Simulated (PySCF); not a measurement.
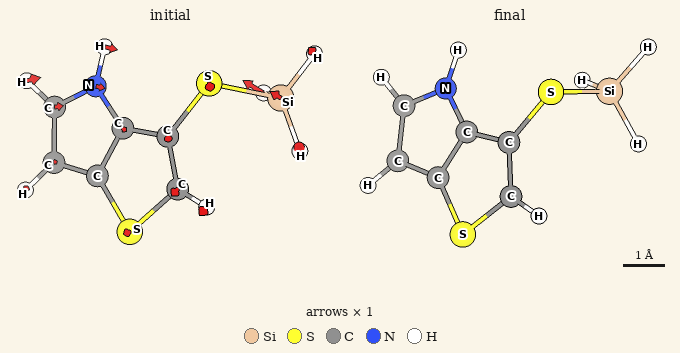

The structure of C$_{6}$H$_{7}$NS$_{2}$Si before (left) and after (right) a relaxation, at one scale. The red arrows give the displacements, at their true length.

Style: ball-and-stick. Shown from a free direction.

The start comes from GFN2-xTB. Its atoms were then displaced at random by about 0.01 Å.

Computed with PBE0-D3(BJ)/def2-SVP geometry optimisation, gas phase in PySCF 2.14.0, density-fitted response routines. 

Q: What changed between the two?

A: The energy falls by 28.3 kJ/mol in 10 geometry steps. The atom that moves furthest after the best rigid fit is an H atom (0.62 Å). By element the largest moves are H 0.62 Å, Si 0.36 Å, S 0.34 Å, C 0.34 Å, N 0.26 Å. Among the contacts that change: H–Si 1.432 → 1.493 Å, C–H 1.039 → 1.089 Å, C–S 1.773 → 1.734 Å, C–C 1.392 → 1.424 Å. Among the angles between lasting bonds that change: H–Si–H 117.0° → 110.1°, S–Si–H 101.6° → 106.4°, S–Si–H 105.7° → 110.1°. Among other motions, torsion angles change about C–S by about 25°. Cost: 3.9 min on 1 thread of Arm Neoverse V1, on a shared host.
